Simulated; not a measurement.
## Molecular dynamics of CH8OSn (part 1 of 4)

System: CH8OSn.
Method: RHF/def2-SVP.

It belongs to a series of runs on one base structure; here: dynamics from the highest image of the converged band. Figures and captions count atoms from 1; the log counts them from 0 in places.

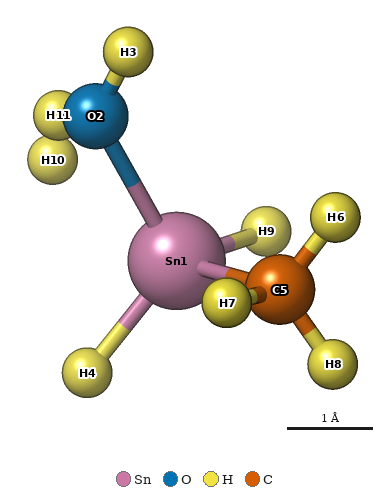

The starting structure (ball-and-stick view, seen at a tilt; atoms are numbered from 1 in the order of the input). Sticks mark near contacts. Bond lengths as drawn: C–H 1.09 Å, C–Sn 2.17 Å, H–O 0.95 to 1.17 Å, H–Sn 1.70 to 1.71 Å and O–Sn 2.16 Å.

**The input**
```yaml
crystal:
  periodic: [false, false, false]
  atoms:
    - { symbol: Sn, position_ang: [0.200597, -0.087312, -0.275209] }
    - { symbol: O, position_ang: [-0.116656, -0.208261, 1.862374] }
    - { symbol: H, position_ang: [-0.92639, -0.185795, 2.357456] }
    - { symbol: H, position_ang: [1.806345, 0.31234, -0.675805] }
    - { symbol: C, position_ang: [-1.009067, 1.705499, -0.416274] }
    - { symbol: H, position_ang: [-2.03779, 1.505877, -0.111708] }
    - { symbol: H, position_ang: [-0.60364, 2.49155, 0.221702] }
    - { symbol: H, position_ang: [-1.021322, 2.064572, -1.447188] }
    - { symbol: H, position_ang: [-0.566291, -1.293726, -1.207394] }
    - { symbol: H, position_ang: [1.01002, -1.738192, 0.901015] }
    - { symbol: H, position_ang: [0.475593, -1.188452, 1.635034] }
basis:
  gaussian: { orbitals: def2-SVP }
hamiltonian:
  xc: hf
md:
  timestep: 0.5
  n_steps: 200
  ensemble: nve
  temperature: 300.0
  initial_velocities: maxwell_boltzmann
  seed: 5595
```

Run as:
```bash
dft run input.yaml --threads 2 --pin off --max-ram 3072MiB --backend cpu --events-out ev --progress --plain --runs-dir out
```

**The program's output**
```
Engine: dft, aarch64-unknown-linux-gnu
Functional definition: HF
  exchange = exact_x
  correlation = 0
1110 factors; integrals over basis functions are off by at most 3.4e-4 eV
mean field evaluation 1: about -8990.9445 eV, gradient 3.6e1 eV
mean field evaluation 2: about -8991.0390 eV, gradient 3.6e1 eV
mean field evaluation 4: about -8994.0092 eV, gradient 3.2e0 eV
mean field evaluation 8: about -8994.0475 eV, gradient 1.2e-4 eV
mean field -8994.04753285 eV, -330.5251504479 hartree, gradient 1.6e-5 eV, S^2 0.000000; 0 other end points of the search recorded, 0 dependent functions left out
the calculation of the forces begins
reference -8994.04753285 eV, -330.5251504479 hartree; 22, 22 occupied and 72, 72 virtual orbitals, 1110 factors
md step     0: t =     0.00 fs  T =   300.0 K  F+E_penalty+E_count = -8994.04753285 eV  E_kin = 0.349002 eV  conserved = -8993.69853085 eV  (34 SCF iters)
these checks for a lower state are left out or cut short: starts, cluster_reference, orbital_swaps, neighbouring_geometries, increment
1110 factors; integrals over basis functions are off by at most 3.5e-4 eV
mean field evaluation 16: about -8994.0417 eV, gradient 4.2e-3 eV
mean field -8994.04168802 eV, -330.5249356544 hartree, gradient 4.4e-5 eV, S^2 0.000000; 0 other end points of the search recorded, 0 dependent functions left out
the calculation of the forces begins
reference -8994.04168802 eV, -330.5249356544 hartree; 22, 22 occupied and 72, 72 virtual orbitals, 1110 factors
md step     1: t =     0.50 fs  T =   295.1 K  F+E_penalty+E_count = -8994.04168802 eV  E_kin = 0.343277 eV  conserved = -8993.69841102 eV  (33 SCF iters)
[... from here on the SCF iterations and repeated set-up lines of each step are left out, up to the last step ...]
md step     2: t =     1.00 fs  T =   281.9 K  F+E_penalty+E_count = -8994.02601317 eV  E_kin = 0.327938 eV  conserved = -8993.69807481 eV  (34 SCF iters)
md step     3: t =     1.50 fs  T =   264.9 K  F+E_penalty+E_count = -8994.00579385 eV  E_kin = 0.308168 eV  conserved = -8993.69762614 eV  (34 SCF iters)
md step     4: t =     2.00 fs  T =   250.0 K  F+E_penalty+E_count = -8993.98808490 eV  E_kin = 0.290891 eV  conserved = -8993.69719352 eV  (34 SCF iters)
md step     5: t =     2.50 fs  T =   243.1 K  F+E_penalty+E_count = -8993.97970649 eV  E_kin = 0.282823 eV  conserved = -8993.69688327 eV  (32 SCF iters)
md step     6: t =     3.00 fs  T =   248.3 K  F+E_penalty+E_count = -8993.98558738 eV  E_kin = 0.288839 eV  conserved = -8993.69674886 eV  (33 SCF iters)
md step     7: t =     3.50 fs  T =   267.5 K  F+E_penalty+E_count = -8994.00794515 eV  E_kin = 0.311153 eV  conserved = -8993.69679219 eV  (32 SCF iters)
md step     8: t =     4.00 fs  T =   300.2 K  F+E_penalty+E_count = -8994.04629092 eV  E_kin = 0.349287 eV  conserved = -8993.69700368 eV  (31 SCF iters)
md step     9: t =     4.50 fs  T =   344.1 K  F+E_penalty+E_count = -8994.09767906 eV  E_kin = 0.400260 eV  conserved = -8993.69741947 eV  (31 SCF iters)
md step    10: t =     5.00 fs  T =   393.9 K  F+E_penalty+E_count = -8994.15637636 eV  E_kin = 0.458230 eV  conserved = -8993.69814663 eV  (31 SCF iters)
md step    11: t =     5.50 fs  T =   441.3 K  F+E_penalty+E_count = -8994.21265199 eV  E_kin = 0.513381 eV  conserved = -8993.69927130 eV  (31 SCF iters)
md step    12: t =     6.00 fs  T =   474.1 K  F+E_penalty+E_count = -8994.25215723 eV  E_kin = 0.551586 eV  conserved = -8993.70057118 eV  (31 SCF iters)
md step    13: t =     6.50 fs  T =   480.4 K  F+E_penalty+E_count = -8994.26005680 eV  E_kin = 0.558897 eV  conserved = -8993.70116010 eV  (31 SCF iters)
md step    14: t =     7.00 fs  T =   459.4 K  F+E_penalty+E_count = -8994.23423649 eV  E_kin = 0.534467 eV  conserved = -8993.69976943 eV  (31 SCF iters)
md step    15: t =     7.50 fs  T =   434.3 K  F+E_penalty+E_count = -8994.20173871 eV  E_kin = 0.505240 eV  conserved = -8993.69649900 eV  (31 SCF iters)
md step    16: t =     8.00 fs  T =   446.3 K  F+E_penalty+E_count = -8994.21351941 eV  E_kin = 0.519203 eV  conserved = -8993.69431684 eV  (31 SCF iters)
md step    17: t =     8.50 fs  T =   520.1 K  F+E_penalty+E_count = -8994.30117357 eV  E_kin = 0.605072 eV  conserved = -8993.69610168 eV  (31 SCF iters)
md step    18: t =     9.00 fs  T =   634.4 K  F+E_penalty+E_count = -8994.43830696 eV  E_kin = 0.738034 eV  conserved = -8993.70027288 eV  (31 SCF iters)
md step    19: t =     9.50 fs  T =   738.7 K  F+E_penalty+E_count = -8994.56243334 eV  E_kin = 0.859367 eV  conserved = -8993.70306585 eV  (31 SCF iters)
md step    20: t =    10.00 fs  T =   795.3 K  F+E_penalty+E_count = -8994.62838325 eV  E_kin = 0.925258 eV  conserved = -8993.70312553 eV  (31 SCF iters)
md step    21: t =    10.50 fs  T =   799.1 K  F+E_penalty+E_count = -8994.63112396 eV  E_kin = 0.929648 eV  conserved = -8993.70147573 eV  (32 SCF iters)
md step    22: t =    11.00 fs  T =   768.5 K  F+E_penalty+E_count = -8994.59342726 eV  E_kin = 0.893977 eV  conserved = -8993.69944989 eV  (31 SCF iters)
md step    23: t =    11.50 fs  T =   729.2 K  F+E_penalty+E_count = -8994.54605919 eV  E_kin = 0.848259 eV  conserved = -8993.69779997 eV  (31 SCF iters)
md step    24: t =    12.00 fs  T =   703.5 K  F+E_penalty+E_count = -8994.51523099 eV  E_kin = 0.818418 eV  conserved = -8993.69681300 eV  (31 SCF iters)
md step    25: t =    12.50 fs  T =   705.3 K  F+E_penalty+E_count = -8994.51711619 eV  E_kin = 0.820524 eV  conserved = -8993.69659227 eV  (32 SCF iters)
md step    26: t =    13.00 fs  T =   737.9 K  F+E_penalty+E_count = -8994.55564209 eV  E_kin = 0.858433 eV  conserved = -8993.69720896 eV  (32 SCF iters)
md step    27: t =    13.50 fs  T =   793.1 K  F+E_penalty+E_count = -8994.62132583 eV  E_kin = 0.922631 eV  conserved = -8993.69869492 eV  (31 SCF iters)
md step    28: t =    14.00 fs  T =   851.4 K  F+E_penalty+E_count = -8994.69134386 eV  E_kin = 0.990488 eV  conserved = -8993.70085631 eV  (31 SCF iters)
md step    29: t =    14.50 fs  T =   886.2 K  F+E_penalty+E_count = -8994.73378276 eV  E_kin = 1.030903 eV  conserved = -8993.70287980 eV  (31 SCF iters)
md step    30: t =    15.00 fs  T =   875.5 K  F+E_penalty+E_count = -8994.72155034 eV  E_kin = 1.018474 eV  conserved = -8993.70307637 eV  (31 SCF iters)
md step    31: t =    15.50 fs  T =   823.3 K  F+E_penalty+E_count = -8994.65770118 eV  E_kin = 0.957734 eV  conserved = -8993.69996677 eV  (31 SCF iters)
md step    32: t =    16.00 fs  T =   772.1 K  F+E_penalty+E_count = -8994.59348178 eV  E_kin = 0.898247 eV  conserved = -8993.69523488 eV  (31 SCF iters)
md step    33: t =    16.50 fs  T =   778.4 K  F+E_penalty+E_count = -8994.59945079 eV  E_kin = 0.905562 eV  conserved = -8993.69388927 eV  (31 SCF iters)
md step    34: t =    17.00 fs  T =   857.4 K  F+E_penalty+E_count = -8994.69508068 eV  E_kin = 0.997462 eV  conserved = -8993.69761841 eV  (31 SCF iters)
md step    35: t =    17.50 fs  T =   966.2 K  F+E_penalty+E_count = -8994.82604223 eV  E_kin = 1.123967 eV  conserved = -8993.70207551 eV  (31 SCF iters)
md step    36: t =    18.00 fs  T =  1048.5 K  F+E_penalty+E_count = -8994.92333488 eV  E_kin = 1.219784 eV  conserved = -8993.70355091 eV  (31 SCF iters)
md step    37: t =    18.50 fs  T =  1079.9 K  F+E_penalty+E_count = -8994.95869134 eV  E_kin = 1.256313 eV  conserved = -8993.70237817 eV  (31 SCF iters)
md step    38: t =    19.00 fs  T =  1069.7 K  F+E_penalty+E_count = -8994.94477078 eV  E_kin = 1.244403 eV  conserved = -8993.70036761 eV  (32 SCF iters)
md step    39: t =    19.50 fs  T =  1041.3 K  F+E_penalty+E_count = -8994.91002852 eV  E_kin = 1.211362 eV  conserved = -8993.69866675 eV  (31 SCF iters)
md step    40: t =    20.00 fs  T =  1016.6 K  F+E_penalty+E_count = -8994.88031603 eV  E_kin = 1.182707 eV  conserved = -8993.69760925 eV  (31 SCF iters)
md step    41: t =    20.50 fs  T =  1010.1 K  F+E_penalty+E_count = -8994.87224168 eV  E_kin = 1.175046 eV  conserved = -8993.69719603 eV  (32 SCF iters)
md step    42: t =    21.00 fs  T =  1027.0 K  F+E_penalty+E_count = -8994.89219656 eV  E_kin = 1.194767 eV  conserved = -8993.69742948 eV  (32 SCF iters)
md step    43: t =    21.50 fs  T =  1063.9 K  F+E_penalty+E_count = -8994.93606384 eV  E_kin = 1.237669 eV  conserved = -8993.69839443 eV  (31 SCF iters)
md step    44: t =    22.00 fs  T =  1107.4 K  F+E_penalty+E_count = -8994.98833027 eV  E_kin = 1.288232 eV  conserved = -8993.70009855 eV  (31 SCF iters)
md step    45: t =    22.50 fs  T =  1135.5 K  F+E_penalty+E_count = -8995.02303456 eV  E_kin = 1.320959 eV  conserved = -8993.70207545 eV  (31 SCF iters)
md step    46: t =    23.00 fs  T =  1125.6 K  F+E_penalty+E_count = -8995.01244156 eV  E_kin = 1.309511 eV  conserved = -8993.70293033 eV  (31 SCF iters)
md step    47: t =    23.50 fs  T =  1072.6 K  F+E_penalty+E_count = -8994.94863089 eV  E_kin = 1.247765 eV  conserved = -8993.70086624 eV  (31 SCF iters)
md step    48: t =    24.00 fs  T =  1006.5 K  F+E_penalty+E_count = -8994.86730543 eV  E_kin = 1.170953 eV  conserved = -8993.69635193 eV  (31 SCF iters)
md step    49: t =    24.50 fs  T =   981.8 K  F+E_penalty+E_count = -8994.83603190 eV  E_kin = 1.142160 eV  conserved = -8993.69387159 eV  (31 SCF iters)
md step    50: t =    25.00 fs  T =  1025.8 K  F+E_penalty+E_count = -8994.89003673 eV  E_kin = 1.193372 eV  conserved = -8993.69666486 eV  (31 SCF iters)
md step    51: t =    25.50 fs  T =  1106.8 K  F+E_penalty+E_count = -8994.98902153 eV  E_kin = 1.287581 eV  conserved = -8993.70144084 eV  (31 SCF iters)
md step    52: t =    26.00 fs  T =  1167.3 K  F+E_penalty+E_count = -8995.06147700 eV  E_kin = 1.357918 eV  conserved = -8993.70355924 eV  (31 SCF iters)
md step    53: t =    26.50 fs  T =  1176.5 K  F+E_penalty+E_count = -8995.07112873 eV  E_kin = 1.368676 eV  conserved = -8993.70245287 eV  (31 SCF iters)
md step    54: t =    27.00 fs  T =  1143.3 K  F+E_penalty+E_count = -8995.03003461 eV  E_kin = 1.330047 eV  conserved = -8993.69998777 eV  (31 SCF iters)
md step    55: t =    27.50 fs  T =  1096.8 K  F+E_penalty+E_count = -8994.97368421 eV  E_kin = 1.275939 eV  conserved = -8993.69774561 eV  (31 SCF iters)
md step    56: t =    28.00 fs  T =  1066.0 K  F+E_penalty+E_count = -8994.93653523 eV  E_kin = 1.240134 eV  conserved = -8993.69640138 eV  (31 SCF iters)
md step    57: t =    28.50 fs  T =  1069.4 K  F+E_penalty+E_count = -8994.94013033 eV  E_kin = 1.244044 eV  conserved = -8993.69608615 eV  (32 SCF iters)
md step    58: t =    29.00 fs  T =  1111.6 K  F+E_penalty+E_count = -8994.98995340 eV  E_kin = 1.293213 eV  conserved = -8993.69674031 eV  (32 SCF iters)
md step    59: t =    29.50 fs  T =  1184.2 K  F+E_penalty+E_count = -8995.07591305 eV  E_kin = 1.377645 eV  conserved = -8993.69826807 eV  (31 SCF iters)
md step    60: t =    30.00 fs  T =  1266.7 K  F+E_penalty+E_count = -8995.17405544 eV  E_kin = 1.473551 eV  conserved = -8993.70050454 eV  (31 SCF iters)
md step    61: t =    30.50 fs  T =  1329.9 K  F+E_penalty+E_count = -8995.25005374 eV  E_kin = 1.547097 eV  conserved = -8993.70295645 eV  (31 SCF iters)
md step    62: t =    31.00 fs  T =  1344.4 K  F+E_penalty+E_count = -8995.26834813 eV  E_kin = 1.563977 eV  conserved = -8993.70437127 eV  (30 SCF iters)
md step    63: t =    31.50 fs  T =  1297.5 K  F+E_penalty+E_count = -8995.21230174 eV  E_kin = 1.509434 eV  conserved = -8993.70286768 eV  (33 SCF iters)
md step    64: t =    32.00 fs  T =  1214.4 K  F+E_penalty+E_count = -8995.11071016 eV  E_kin = 1.412711 eV  conserved = -8993.69799883 eV  (31 SCF iters)
md step    65: t =    32.50 fs  T =  1156.7 K  F+E_penalty+E_count = -8995.03915744 eV  E_kin = 1.345636 eV  conserved = -8993.69352150 eV  (31 SCF iters)
md step    66: t =    33.00 fs  T =  1176.8 K  F+E_penalty+E_count = -8995.06329003 eV  E_kin = 1.369003 eV  conserved = -8993.69428724 eV  (31 SCF iters)
md step    67: t =    33.50 fs  T =  1266.3 K  F+E_penalty+E_count = -8995.17226829 eV  E_kin = 1.473195 eV  conserved = -8993.69907287 eV  (31 SCF iters)
md step    68: t =    34.00 fs  T =  1368.6 K  F+E_penalty+E_count = -8995.29489380 eV  E_kin = 1.592179 eV  conserved = -8993.70271451 eV  (31 SCF iters)
md step    69: t =    34.50 fs  T =  1434.4 K  F+E_penalty+E_count = -8995.37188172 eV  E_kin = 1.668742 eV  conserved = -8993.70314005 eV  (31 SCF iters)
md step    70: t =    35.00 fs  T =  1451.7 K  F+E_penalty+E_count = -8995.39045895 eV  E_kin = 1.688854 eV  conserved = -8993.70160500 eV  (31 SCF iters)
md step    71: t =    35.50 fs  T =  1435.8 K  F+E_penalty+E_count = -8995.37007630 eV  E_kin = 1.670380 eV  conserved = -8993.69969669 eV  (31 SCF iters)
md step    72: t =    36.00 fs  T =  1410.3 K  F+E_penalty+E_count = -8995.33887248 eV  E_kin = 1.640701 eV  conserved = -8993.69817179 eV  (32 SCF iters)
md step    73: t =    36.50 fs  T =  1395.5 K  F+E_penalty+E_count = -8995.32067045 eV  E_kin = 1.623455 eV  conserved = -8993.69721575 eV  (32 SCF iters)
md step    74: t =    37.00 fs  T =  1404.3 K  F+E_penalty+E_count = -8995.33063969 eV  E_kin = 1.633731 eV  conserved = -8993.69690833 eV  (31 SCF iters)
md step    75: t =    37.50 fs  T =  1440.7 K  F+E_penalty+E_count = -8995.37343552 eV  E_kin = 1.676034 eV  conserved = -8993.69740121 eV  (32 SCF iters)
md step    76: t =    38.00 fs  T =  1497.5 K  F+E_penalty+E_count = -8995.44093374 eV  E_kin = 1.742084 eV  conserved = -8993.69884965 eV  (31 SCF iters)
md step    77: t =    38.50 fs  T =  1555.6 K  F+E_penalty+E_count = -8995.51070834 eV  E_kin = 1.809641 eV  conserved = -8993.70106771 eV  (31 SCF iters)
md step    78: t =    39.00 fs  T =  1588.1 K  F+E_penalty+E_count = -8995.55048642 eV  E_kin = 1.847498 eV  conserved = -8993.70298848 eV  (31 SCF iters)
md step    79: t =    39.50 fs  T =  1575.8 K  F+E_penalty+E_count = -8995.53578925 eV  E_kin = 1.833193 eV  conserved = -8993.70259619 eV  (31 SCF iters)
md step    80: t =    40.00 fs  T =  1530.2 K  F+E_penalty+E_count = -8995.47894377 eV  E_kin = 1.780119 eV  conserved = -8993.69882494 eV  (31 SCF iters)
md step    81: t =    40.50 fs  T =  1499.9 K  F+E_penalty+E_count = -8995.43965257 eV  E_kin = 1.744918 eV  conserved = -8993.69473471 eV  (31 SCF iters)
md step    82: t =    41.00 fs  T =  1532.0 K  F+E_penalty+E_count = -8995.47759978 eV  E_kin = 1.782290 eV  conserved = -8993.69530955 eV  (31 SCF iters)
md step    83: t =    41.50 fs  T =  1619.8 K  F+E_penalty+E_count = -8995.58421814 eV  E_kin = 1.884361 eV  conserved = -8993.69985746 eV  (31 SCF iters)
md step    84: t =    42.00 fs  T =  1709.6 K  F+E_penalty+E_count = -8995.69202670 eV  E_kin = 1.988870 eV  conserved = -8993.70315682 eV  (31 SCF iters)
md step    85: t =    42.50 fs  T =  1757.2 K  F+E_penalty+E_count = -8995.74717278 eV  E_kin = 2.044170 eV  conserved = -8993.70300314 eV  (34 SCF iters)
md step    86: t =    43.00 fs  T =  1757.5 K  F+E_penalty+E_count = -8995.74548822 eV  E_kin = 2.044555 eV  conserved = -8993.70093312 eV  (31 SCF iters)
md step    87: t =    43.50 fs  T =  1732.5 K  F+E_penalty+E_count = -8995.71436961 eV  E_kin = 2.015512 eV  conserved = -8993.69885766 eV  (31 SCF iters)
md step    88: t =    44.00 fs  T =  1708.0 K  F+E_penalty+E_count = -8995.68453166 eV  E_kin = 1.986930 eV  conserved = -8993.69760168 eV  (31 SCF iters)
md step    89: t =    44.50 fs  T =  1700.8 K  F+E_penalty+E_count = -8995.67578292 eV  E_kin = 1.978565 eV  conserved = -8993.69721772 eV  (31 SCF iters)
md step    90: t =    45.00 fs  T =  1716.7 K  F+E_penalty+E_count = -8995.69469093 eV  E_kin = 1.997133 eV  conserved = -8993.69755770 eV  (32 SCF iters)
md step    91: t =    45.50 fs  T =  1751.5 K  F+E_penalty+E_count = -8995.73617619 eV  E_kin = 2.037631 eV  conserved = -8993.69854536 eV  (32 SCF iters)
md step    92: t =    46.00 fs  T =  1791.9 K  F+E_penalty+E_count = -8995.78478995 eV  E_kin = 2.084644 eV  conserved = -8993.70014594 eV  (31 SCF iters)
md step    93: t =    46.50 fs  T =  1817.1 K  F+E_penalty+E_count = -8995.81604290 eV  E_kin = 2.113955 eV  conserved = -8993.70208761 eV  (32 SCF iters)
md step    94: t =    47.00 fs  T =  1803.9 K  F+E_penalty+E_count = -8995.80193893 eV  E_kin = 2.098510 eV  conserved = -8993.70342862 eV  (32 SCF iters)
md step    95: t =    47.50 fs  T =  1739.8 K  F+E_penalty+E_count = -8995.72652658 eV  E_kin = 2.024029 eV  conserved = -8993.70249800 eV  (32 SCF iters)
md step    96: t =    48.00 fs  T =  1643.0 K  F+E_penalty+E_count = -8995.60989829 eV  E_kin = 1.911410 eV  conserved = -8993.69848814 eV  (32 SCF iters)
md step    97: t =    48.50 fs  T =  1565.7 K  F+E_penalty+E_count = -8995.51564915 eV  E_kin = 1.821483 eV  conserved = -8993.69416615 eV  (31 SCF iters)
md step    98: t =    49.00 fs  T =  1558.9 K  F+E_penalty+E_count = -8995.50770488 eV  E_kin = 1.813515 eV  conserved = -8993.69418967 eV  (33 SCF iters)
md step    99: t =    49.50 fs  T =  1622.4 K  F+E_penalty+E_count = -8995.58584724 eV  E_kin = 1.887406 eV  conserved = -8993.69844098 eV  (32 SCF iters)
md step   100: t =    50.00 fs  T =  1706.2 K  F+E_penalty+E_count = -8995.68716586 eV  E_kin = 1.984900 eV  conserved = -8993.70226553 eV  (31 SCF iters)
md step   101: t =    50.50 fs  T =  1760.0 K  F+E_penalty+E_count = -8995.75055420 eV  E_kin = 2.047437 eV  conserved = -8993.70311744 eV  (32 SCF iters)
md step   102: t =    51.00 fs  T =  1766.6 K  F+E_penalty+E_count = -8995.75698297 eV  E_kin = 2.055102 eV  conserved = -8993.70188121 eV  (32 SCF iters)
md step   103: t =    51.50 fs  T =  1737.1 K  F+E_penalty+E_count = -8995.72089617 eV  E_kin = 2.020800 eV  conserved = -8993.70009598 eV  (34 SCF iters)
md step   104: t =    52.00 fs  T =  1693.0 K  F+E_penalty+E_count = -8995.66805261 eV  E_kin = 1.969523 eV  conserved = -8993.69852943 eV  (33 SCF iters)
md step   105: t =    52.50 fs  T =  1654.8 K  F+E_penalty+E_count = -8995.62247715 eV  E_kin = 1.925068 eV  conserved = -8993.69740888 eV  (35 SCF iters)
md step   106: t =    53.00 fs  T =  1637.3 K  F+E_penalty+E_count = -8995.60158194 eV  E_kin = 1.904697 eV  conserved = -8993.69688458 eV  (35 SCF iters)
```

The run behind this (11 atoms in its input) took 3.6 min (wall time) on 2 threads of Arm Neoverse V2, with a peak memory of 0.18 GiB. The host was shared with other jobs. The program was a development build.
